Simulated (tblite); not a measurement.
# Run report: Al2H6O2, energy and gradient calculation

- system: Al2H6O2, multiplicity 3
- method: GFN1-xTB, U-SCC (tblite 0.8.0)

The geometry is that of the parent species in another charge or spin state. The geometry comes from this level: GFN2-xTB.

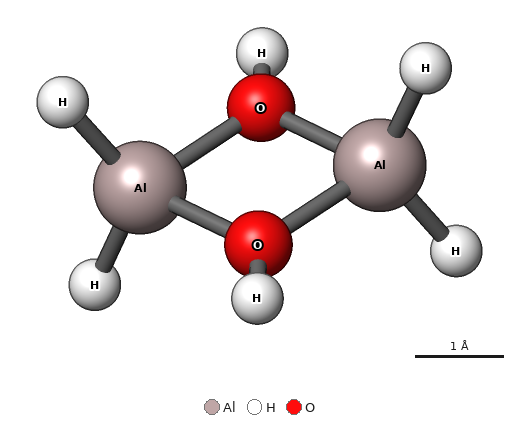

The structure (ball-and-stick view, seen at a tilt). Sticks mark near contacts.

Input (run.py)
```python
"""GFN1-xTB energy and gradient"""
import json
import numpy as np
from tblite.interface import Calculator
from tblite.interface import symbols_to_numbers

symbols = list(map(str, np.loadtxt("start.xyz", skiprows=2, usecols=0, dtype=str, ndmin=1)))
numbers = np.array(symbols_to_numbers(symbols))
positions = np.loadtxt("start.xyz", skiprows=2, usecols=(1, 2, 3), ndmin=2) / 0.529177210903

tb = Calculator("GFN1-xTB", numbers, positions, charge=0, uhf=2)
tb.set("verbosity", 0)
tb.set("accuracy", 0.1)
tb.add("spin-polarization", 1.0)
res = tb.singlepoint()

print(f"Total energy: {res.get('energy'):.8f} Eh")
eps = np.atleast_2d(res.get("orbital-energies")) * 27.211386
occ = np.atleast_2d(res.get("orbital-occupations"))
filled = occ.sum(axis=0) if eps.shape[0] == 1 else occ[0]
homo = np.nonzero(filled > 0.5)[0].max()
print("  MO   occupation   energy/eV")
for i in range(max(0, homo - 4), min(eps.shape[1], homo + 5)):
    print(f"{i + 1:4d} {filled[i]:10.4f} {eps[0, i]:12.4f}")
mu = res.get("dipole") * 2.541746
print(f"dipole: {np.linalg.norm(mu):.4f} D, components " + " ".join(f"{c:.4f}" for c in mu))
q = res.get("charges")
g = res.get("gradient")
print("atom     charge      dE/dx        dE/dy        dE/dz   (Eh/bohr)")
for i, s in enumerate(symbols):
    print(f"{s:<2}{i + 1:<3} {q[i]:9.4f} {g[i, 0]:12.7f} {g[i, 1]:12.7f} {g[i, 2]:12.7f}")
print(f"gradient norm {np.linalg.norm(g):.6f} Eh/bohr")
out = {k: np.asarray(res.get(k)).tolist() for k in ("energy", "gradient", "charges", "dipole", "orbital-energies", "orbital-occupations")}
out.update(symbols=symbols, positions=(positions * 0.529177210903).tolist())
json.dump(out, open("results.json", "w"))
```

File start.xyz
```
10
start geometry
Al    -1.143080    -0.068060    -0.766490
H     -1.705960    -1.465830    -1.074240
H     -1.748790     1.263520    -1.241780
O      0.678050    -0.053530    -1.007330
Al     1.143050     0.070160     0.765870
H      1.698540     1.472050     1.069310
H      1.755360    -1.256370     1.246050
O     -0.678530     0.048610     1.007280
H      1.212290    -0.095320    -1.799770
H     -1.210920     0.084770     1.801100
```

Hardware: 1 thread of Intel Xeon @ 2.50GHz (Skylake/Cascade Lake), 189 GiB of memory available, shared host.

Launch command:
```bash
python run.py
```

Log
```
Total energy: -15.16082766 Eh
  MO   occupation   energy/eV
   9     1.0000     -13.3618
  10     1.0000     -12.8200
  11     1.0000     -12.2521
  12     1.0000     -11.7226
  13     1.0000      -4.9138
  14     0.0000      -3.0176
  15     0.0000      -2.7891
  16     0.0000      -2.4133
  17     0.0000      -2.1151
dipole: 0.0018 D, components 0.0011 -0.0014 0.0005
atom     charge      dE/dx        dE/dy        dE/dz   (Eh/bohr)
Al1      0.4277   -0.0021443   -0.0000233   -0.0014731
H 2     -0.0720    0.0101180    0.0223004    0.0056815
H 3     -0.0717    0.0107424   -0.0210665    0.0082832
O 4     -0.5206    0.0023365   -0.0002480   -0.0034880
Al5      0.4275    0.0022165    0.0002340    0.0014621
H 6     -0.0717   -0.0099544   -0.0223736   -0.0055789
H 7     -0.0720   -0.0109368    0.0210884   -0.0084264
O 8     -0.5208   -0.0024469    0.0001132    0.0035911
H 9      0.2367   -0.0094746    0.0007045    0.0140775
H 10     0.2369    0.0095437   -0.0007291   -0.0141289
gradient norm 0.056179 Eh/bohr
```

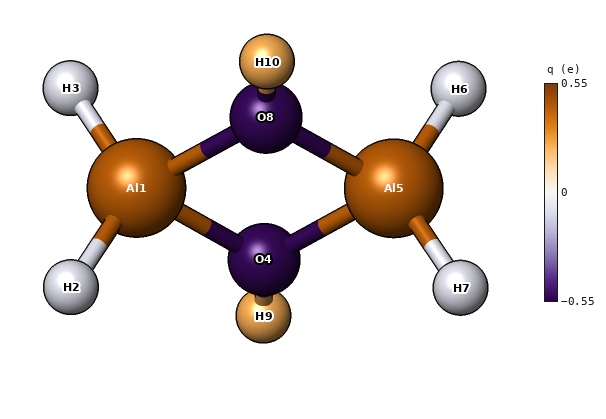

Mulliken charges, as the colour of each atom (ball-and-stick view, seen at a tilt; atoms are numbered from 1 in the order of the input). By element: Al +0.43, H −0.07 to +0.24 and O −0.52 e.

Summary

| quantity | value |
| --- | --- |
| outcome | converged |
| total energy | −15.160828 hartree |
| basis functions | 38 |
| largest force | 1.296 eV/Å |
| dipole moment | 0.00 D |
| peak memory | 0.067 GiB |

The tblite run behind this (10 atoms in its input) took 0.37 s (wall time) on one thread of Intel Xeon at 2.5 GHz (Skylake/Cascade Lake). The machine was shared with other jobs, which can slow a run.
